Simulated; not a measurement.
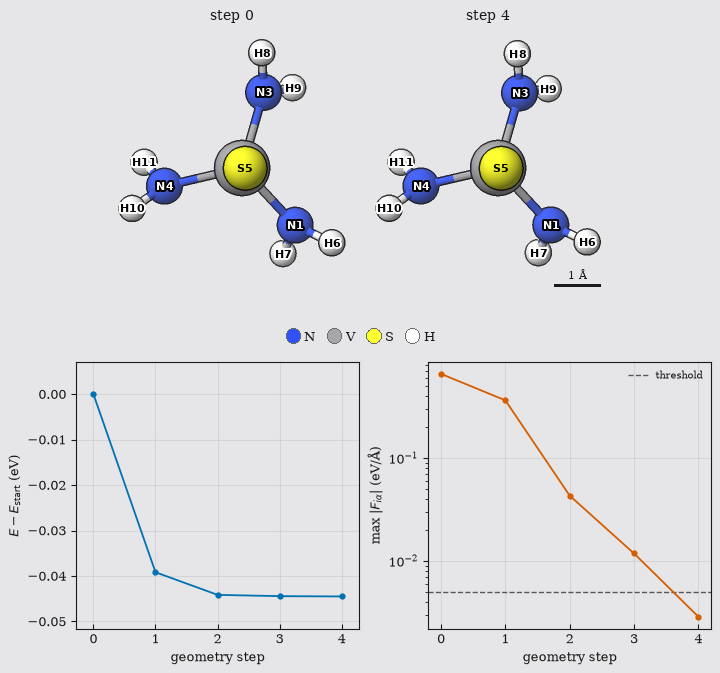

First and last geometry of a relaxation of VN3H6S, with the history of the run. The picture is a ball-and-stick view, seen face on.

The start comes from PBE-D4/def2-SVP.

The calculation used RKS PBE0-D4/def2-TZVP. (force threshold 0.005 eV/Å; at most 150 steps)

### Read the history and describe the run.

It converged. The largest moves after the best rigid fit, 0.028 Å, are those of H atoms. By element the largest moves are H 0.028 Å, S 0.022 Å, N 0.011 Å, V 0.001 Å. Among the contacts that change: S–V 2.038 → 2.015 Å, H–N 1.025 → 1.010 Å, N–V 1.837 → 1.827 Å. The energy falls by 0.045 eV in 4 geometry steps. Largest force component: 0.66 eV/Å at the start, 0.0029 eV/Å at the end. Cost: 32 s on 4 threads of Arm Neoverse V1, on a shared host.
